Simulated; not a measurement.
**Molecular dynamics, with input and output: CH10ClNOSi (part 3 of 3)**

The same run, continued: CH10ClNOSi; UKS PBE0/STO-3G. It belongs to a series of runs on one base structure; here: dynamics from the start.

Geometry of the input (Å):
```
Si -0.6538  -1.2830  0.5689
Cl 1.3706  -0.4917  1.7825
H  -0.5161  -2.6225  0.0021
H  -1.0861  -1.5611  1.9608
C  -1.8970  0.0295  -0.0031
H  0.9313  0.4602  -0.9242
O  0.4616  -0.7166  -1.0770
H  1.6563  0.8805  0.7257
N  1.5440  1.5416  -0.4249
H  -2.0515  -0.0259  -1.0740
H  -2.8526  -0.1226  0.4861
H  -1.5614  1.0352  0.2296
H  1.2332  -1.2682  -1.2012
H  2.4523  1.7911  -0.7796
H  0.9689  2.3537  -0.2719
```

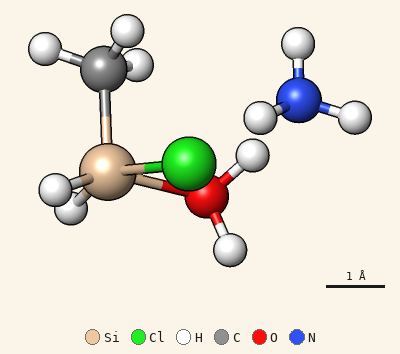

*The geometry at step 92 of the log (ball-and-stick view, seen at a tilt).*

### Trajectory as extended XYZ, continued
```
15
Properties=species:S:1:pos:R:3:forces:R:3 step=35 time_fs=17.5 energy=-24836.53652 temperature=819.3
Si   -0.5450   -1.2689    0.4596   -1.0926  -0.0345   2.0377
Cl    1.3217   -0.4621    1.7773    0.1405   0.4463  -1.0391
H    -0.7146   -2.5384   -0.1782   -0.2002  -0.6987  -0.1666
H    -0.9602   -1.6029    1.8743    0.0518   0.0757  -1.3156
C    -1.8103    0.0712    0.0590   -0.8449  -0.4461   0.4733
H     0.8536    0.4907   -0.8409   -0.5454  -2.7005  -0.5495
O     0.4019   -0.7385   -0.9365   -1.2673   4.5686   0.0115
H     1.5277    1.0191    0.5056    0.0159  -1.4835   4.6258
N     1.4576    1.4185   -0.4059   -1.7529  -1.2782  -2.1846
H    -2.1133    0.3556   -0.9480    0.4884  -0.5456  -0.4966
H    -2.7476   -0.1207    0.5895    0.0637  -0.0144   0.1641
H    -1.3992    0.9607    0.4924    0.1572   1.0508   0.5448
H     1.1420   -1.3048   -1.1268    2.8128  -2.1261  -0.5372
H     2.3698    1.4916   -0.7464    3.6234   0.2724  -1.7213
H     1.0169    2.2958   -0.4762   -1.6504   2.9137   0.1534
15
Properties=species:S:1:pos:R:3:forces:R:3 step=46 time_fs=23.0 energy=-24836.07252 temperature=542.0
Si   -0.5303   -1.2490    0.4494   -1.3368  -2.3682  -0.2843
Cl    1.3022   -0.4512    1.7582   -0.0058   0.1105  -0.0677
H    -0.7540   -2.5183   -0.3520   -0.0201   0.9840   0.7257
H    -0.7816   -1.7966    1.7065   -0.8389  -0.4089   1.4214
C    -1.7769    0.0860    0.0858   -0.5276   1.0809   1.6147
H     0.7174    0.2308   -0.8801    2.3642   4.2799   0.8514
O     0.4003   -0.7313   -0.8970    1.1247  -2.9290  -2.5830
H     1.3306    0.9691    0.7437    1.7948   1.1154  -3.0668
N     1.4588    1.3739   -0.3890   -2.3940   0.1531  -0.0898
H    -1.9882    0.3037   -0.9802    0.0058  -0.3735   0.6854
H    -2.6787   -0.1921    0.6577   -0.1786   0.1166  -0.8169
H    -1.4723    1.0397    0.5911   -0.0399  -0.7088  -0.7162
H     1.2378   -1.2652   -1.0694   -0.3244   0.0678   0.0578
H     2.4223    1.4032   -0.9110   -1.8373   0.5743   1.8461
H     0.8328    2.2653   -0.5847    2.2139  -1.6941   0.4222
15
Properties=species:S:1:pos:R:3:forces:R:3 step=58 time_fs=29.0 energy=-24836.29749 temperature=675.7
Si   -0.5283   -1.2530    0.4453   -0.7833  -1.9583   2.8340
Cl    1.2815   -0.4366    1.7354    0.4541   0.5255   0.1554
H    -0.8637   -2.3445   -0.3958   -0.8641  -1.0546  -0.5134
H    -0.7956   -2.0248    1.7323    0.0939   1.1377  -0.9643
C    -1.7542    0.1127    0.1520   -0.0935  -0.8101   0.6536
H     0.9574    0.4282   -0.7540   -2.5269  -4.2034  -1.3476
O     0.4256   -0.7324   -0.9027    6.0212  -0.4188  -2.1773
H     1.5518    1.0619    0.6057   -0.4086  -0.8735   3.0969
N     1.4164    1.3202   -0.3785    3.7671   5.3186  -2.6448
H    -1.8583    0.1659   -0.9158   -0.1842   0.5438  -0.7692
H    -2.6962   -0.2344    0.5450   -0.7322   0.1732   0.2579
H    -1.5252    1.0815    0.5814    0.1247   0.2411   0.0606
H     1.3835   -1.2944   -0.9796   -3.7357   1.5584   0.4044
H     2.3912    1.4475   -0.7896   -0.8382  -0.2354   0.2704
H     0.9080    2.1943   -0.6350   -0.2943   0.0558   0.6834
15
Properties=species:S:1:pos:R:3:forces:R:3 step=69 time_fs=34.5 energy=-24836.50401 temperature=795.4
Si   -0.5382   -1.2775    0.4628   -1.8551  -0.3516  -1.7009
Cl    1.2656   -0.4204    1.7161    0.1355  -0.5566   0.6055
H    -1.1145   -2.3320   -0.4850    0.8799   0.9616   0.7802
H    -0.8109   -1.9982    1.6247    0.0081  -0.6377   1.5910
C    -1.7472    0.1217    0.2216   -1.3474  -0.5854  -1.9594
H     0.8563    0.1943   -0.7742    1.9011   3.8323   0.4476
O     0.5013   -0.7361   -0.9435   -4.7330  -2.4132  -0.5225
H     1.6247    1.0547    0.7280   -1.6141   0.5371  -2.6226
N     1.4202    1.3308   -0.3854    0.5728  -0.5808   3.1005
H    -1.7734    0.1671   -0.8967    0.0226   0.4939   0.7971
H    -2.7971   -0.1880    0.4472    0.9587   0.4246   0.4840
H    -1.5398    1.1350    0.5719    0.0549  -0.1920   0.4450
H     1.2269   -1.3309   -0.8901    3.7537  -2.3835  -0.3561
H     2.3666    1.4872   -0.6965    1.7763   0.4682  -1.3302
H     0.9167    2.2107   -0.5280   -0.5139   0.9830   0.2409
15
Properties=species:S:1:pos:R:3:forces:R:3 step=81 time_fs=40.5 energy=-24836.84804 temperature=998.2
Si   -0.5668   -1.3098    0.4721   -0.2045   1.0086   0.7002
Cl    1.2500   -0.4055    1.7000    0.1762   0.0667   0.7136
H    -1.2166   -2.1655   -0.4287   -0.3524  -1.4500  -0.7870
H    -0.7969   -2.0410    1.7792    0.3267   0.4999  -1.2904
C    -1.7585    0.1237    0.2612    0.9406   1.6397   0.0881
H     0.9946    0.4063   -0.8413   -0.5758  -1.6607  -0.2730
O     0.5576   -0.7979   -0.9929   -0.6165   0.0411   1.2793
H     1.3762    0.9996    0.7048    1.4306  -0.2792  -1.2457
N     1.4602    1.3826   -0.3748   -0.4134   3.0275   0.7590
H    -1.6979    0.3170   -0.8054   -0.4341   0.0248  -0.5422
H    -2.7927   -0.0677    0.5054   -0.4576  -0.5295   0.1607
H    -1.5295    1.1202    0.6997    0.2028  -0.8857   0.2660
H     1.3347   -1.4469   -0.9181    0.1991   0.3969  -0.1438
H     2.4430    1.5799   -0.7901   -1.5131  -0.0767   1.2547
H     0.8695    2.3093   -0.3336    1.2914  -1.8237  -0.9394
15
Properties=species:S:1:pos:R:3:forces:R:3 step=92 time_fs=46.0 energy=-24836.87206 temperature=1014.0
Si   -0.5987   -1.3314    0.4789   -0.5285   0.6719  -2.3099
Cl    1.2369   -0.3934    1.6917   -0.0827  -0.6915   0.5269
H    -1.2942   -2.2706   -0.4701    1.0795   0.3457   0.6281
H    -0.7199   -2.0190    1.7161   -0.2962  -0.5872   0.5181
C    -1.7590    0.1507    0.2891    0.2148  -0.2513   0.3197
H     0.9804    0.1769   -0.9696    0.1995   1.3543   1.0502
O     0.5951   -0.8594   -1.0176    2.2896  -2.3331   0.4499
H     1.4799    0.8963    0.6238    0.4637   1.7978  -1.5248
N     1.4895    1.4644   -0.3632   -0.0768  -4.1772  -0.2232
H    -1.7409    0.4635   -0.7680   -0.1877   0.0498   0.4182
H    -2.7968   -0.0704    0.5919    0.3749  -0.2580  -0.3379
H    -1.4497    0.9767    0.9229    0.1975   0.4486  -0.0104
H     1.5258   -1.4451   -0.9906   -3.1275   1.8974   0.1437
H     2.4301    1.7029   -0.7132    0.4789   0.2633   0.2353
H     0.9195    2.2949   -0.3729   -0.9989   1.4695   0.1162
15
Properties=species:S:1:pos:R:3:forces:R:3 step=104 time_fs=52.0 energy=-24836.44973 temperature=765.0
Si   -0.6357   -1.3463    0.4644    1.6720   0.2241  -0.5290
Cl    1.2221   -0.3861    1.6875    0.0974  -0.3735   0.2944
H    -1.1280   -2.3623   -0.4102   -0.2508  -0.3731  -0.6360
H    -0.7138   -2.1216    1.7289   -0.2691   0.6203  -0.5880
C    -1.7454    0.1804    0.3356   -0.0806  -0.8669   0.6646
H     0.9689    0.1698   -0.8475   -0.0046  -0.2325  -0.4573
O     0.6375   -0.9291   -1.0314   -3.6102   4.0412   1.2968
H     1.7465    0.9638    0.6714   -2.1306   1.9565  -2.6983
N     1.5092    1.5164   -0.3978    1.1205  -4.3895   2.4602
H    -1.8352    0.6552   -0.6613    0.4587  -0.2673   0.5696
H    -2.7598   -0.1610    0.6240    0.3985   0.4459   0.0095
H    -1.3506    0.8627    1.1066   -0.5844   0.2998  -0.5103
H     1.4947   -1.3478   -0.9971    3.0795  -2.0738   0.5800
H     2.4466    1.8906   -0.5846    0.9458   0.3648  -1.1364
H     0.9102    2.3481   -0.3597   -0.8421   0.6240   0.6801
15
Properties=species:S:1:pos:R:3:forces:R:3 step=115 time_fs=57.5 energy=-24836.74188 temperature=931.2
Si   -0.6538   -1.3569    0.4413    2.2274  -0.3595  -0.3924
Cl    1.2082   -0.3829    1.6853   -0.6029  -0.5296  -0.1893
H    -0.9835   -2.4787   -0.4646   -0.2984   0.7296   0.0349
H    -0.8064   -2.1168    1.6811   -0.3134   0.4340  -0.0594
C    -1.7282    0.1858    0.3959    0.5260  -0.5619   0.7410
H     0.9637    0.0955   -0.8329    0.3433  -0.2316  -0.5379
O     0.6592   -0.9487   -1.0216    0.6970   1.1626   1.1912
H     1.5963    1.2277    0.5715    1.1626  -1.2512   0.8610
N     1.5442    1.5265   -0.4307   -1.3210   2.3920   0.0279
H    -1.8114    0.7822   -0.4974    0.1796  -0.1268  -0.9162
H    -2.7102   -0.1583    0.6688   -0.9474   0.0773   0.1868
H    -1.3824    0.8646    1.1786   -0.0443  -0.0801   0.1895
H     1.5696   -1.4320   -0.8805   -1.2816   0.5294   0.1401
H     2.4662    2.0630   -0.6658   -1.4616  -1.0189   0.3984
H     0.8346    2.3368   -0.1835    1.1348  -1.1652  -1.6757
15
Properties=species:S:1:pos:R:3:forces:R:3 step=127 time_fs=63.5 energy=-24836.35109 temperature=707.9
Si   -0.6484   -1.3684    0.4100    1.1502   1.2821   0.4582
Cl    1.1883   -0.3845    1.6822   -0.3763  -0.6116   0.1299
H    -0.9373   -2.4314   -0.5399   -0.4613   0.1010  -0.0020
H    -1.0016   -2.0156    1.6607    0.3426  -0.1970   0.0067
C    -1.7108    0.1796    0.4739   -1.6100   0.3269  -0.9397
H     1.0823    0.0711   -0.9397    0.1649   0.8730   0.6672
O     0.6782   -0.9410   -0.9916    2.5600  -1.5731   1.6313
H     1.6672    1.1924    0.7290   -0.3394   0.8086  -4.5819
N     1.5560    1.5476   -0.4692   -0.3811  -3.1802   4.0218
H    -1.7171    0.8088   -0.4511   -0.0344  -0.7042   0.6382
H    -2.7761   -0.0872    0.7183    0.9864   0.0832  -0.5738
H    -1.4265    0.8446    1.2916    0.4957  -0.1537   0.1263
H     1.5363   -1.5355   -0.6364   -2.6075   2.2003  -1.3096
H     2.3754    2.1139   -0.7437    0.9649   0.1887  -0.1347
H     0.8095    2.2582   -0.4014   -0.8548   0.5560  -0.1378
15
Properties=species:S:1:pos:R:3:forces:R:3 step=138 time_fs=69.0 energy=-24836.14174 temperature=584.3
Si   -0.6302   -1.3657    0.3853   -0.2911   1.3407   1.7613
Cl    1.1665   -0.3912    1.6790   -0.1700  -0.5033  -0.1689
H    -1.0303   -2.3398   -0.6114   -0.3139  -0.1164   0.0328
H    -1.0918   -1.9936    1.6644    0.9366  -0.2237  -0.9139
C    -1.7142    0.1774    0.5339    1.1826  -0.5106  -0.5308
H     1.1847    0.2063   -0.8958   -1.0879  -1.4400   0.0772
O     0.7045   -0.9279   -0.9465   -2.6116   4.7524  -1.1858
H     1.7440    1.1616    0.3747   -0.1677  -1.6428   6.8768
N     1.5504    1.5391   -0.4784   -0.8374   1.4714  -7.8958
H    -1.6322    0.7365   -0.3802    0.0371   0.9882  -0.4760
H    -2.7561   -0.0364    0.6619   -0.8836  -0.4618   0.2579
H    -1.3592    0.7586    1.3973   -0.1398  -0.0311  -0.4156
H     1.3920   -1.4429   -0.5570    3.9022  -2.3025   1.4264
H     2.3861    2.0820   -0.7913    0.0902  -0.5151  -0.3359
H     0.7366    2.1840   -0.6834    0.3541  -0.8054   1.4905
15
Properties=species:S:1:pos:R:3:forces:R:3 step=150 time_fs=75.0 energy=-24836.51309 temperature=803.4
Si   -0.6133   -1.3467    0.3712   -0.8286   0.6617  -1.1078
Cl    1.1420   -0.4023    1.6756    0.3240   0.1248   0.5964
H    -1.1974   -2.2448   -0.6602    0.4771   0.5578   0.3315
H    -0.9322   -2.1017    1.5264    0.4043  -0.7932   0.7532
C    -1.7055    0.1657    0.5712    0.5289   0.2001  -1.2095
H     1.0797    0.1279   -0.7923    0.9520   2.3380  -0.3085
O     0.7327   -0.8750   -0.8922   -0.1289  -2.5226   0.4854
H     1.5703    1.1236    0.6253    0.2101   1.4427  -3.6398
N     1.5467    1.5019   -0.5487   -1.5888  -1.7824   2.6726
H    -1.5582    0.8351   -0.2970   -0.3146  -0.1133   0.3750
H    -2.7805   -0.0688    0.6454    0.4771   0.0719   0.1902
H    -1.3170    0.6851    1.4492   -0.5608   0.1631   0.1744
H     1.5367   -1.3883   -0.5021   -0.5487   0.5956  -0.6252
H     2.4679    1.9617   -0.9486   -2.4988  -0.5121   1.1126
H     0.5943    2.0643   -0.6822    3.0958  -0.4321   0.1996
```

### Summary

| quantity | value |
| --- | --- |
| outcome | finished |
| mean temperature over the second half | 777 K |
| trajectory | 150 steps, 75 fs |
| ensemble | nve |
| temperature in the input | 600.0 K |
| time step | 0.5 fs |
| potential energy (last step) | −24836.5131 eV |
| mean-field energy (last step) | −24836.5131 eV |
| largest force (length of the vector) (last step) | 3.921 eV/Å |
| hardware | 1 thread of Arm Neoverse V1, 24 GiB of memory available, shared host |
| wall time | 13 min |
| peak memory | 0.17 GiB |

So short a trajectory is not equilibrated.
